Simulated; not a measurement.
# Relaxation around Se on the As site in GaAs

Se on the As site in GaAs, a crystal with space group F4̄3m: charge state +1, in a supercell of 54 atoms. The atoms were relaxed with r²SCAN.

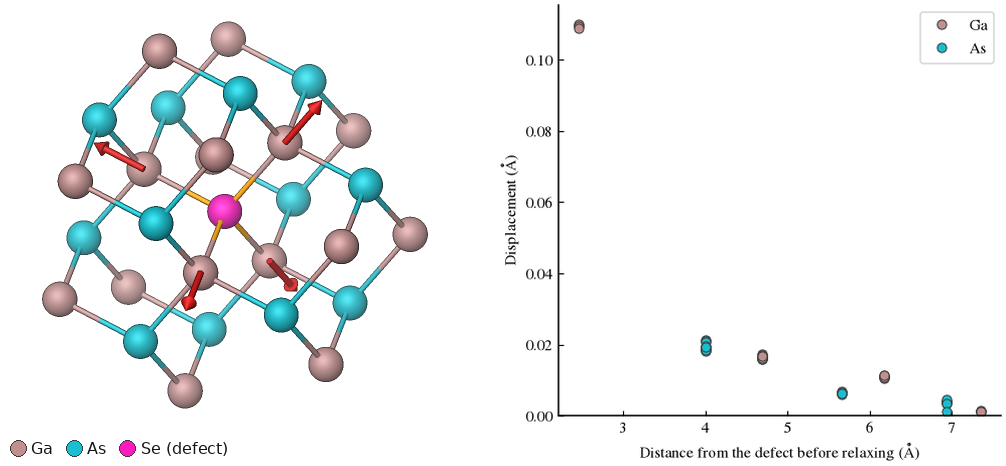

Left: the surroundings of the defect before relaxing, with arrows 14 times as long as the displacements. Right: how far each other atom moves.

The nearest neighbours of the Se atom are four Ga. Their distance from it grows from 2.45 to 2.56 Å on average. The largest displacement of another atom is 0.11 Å; beyond 6.0 Å, half the shortest distance between a defect and its periodic image, no atom moves by more than 0.02 Å.

Measured cost: 12 min on 4 threads of Arm Neoverse V2, shared host (relaxation of atoms, r2SCAN, Ga27As26Se, 54 atoms, charge +1, k-mesh 2×2×2, cutoff 500 eV).
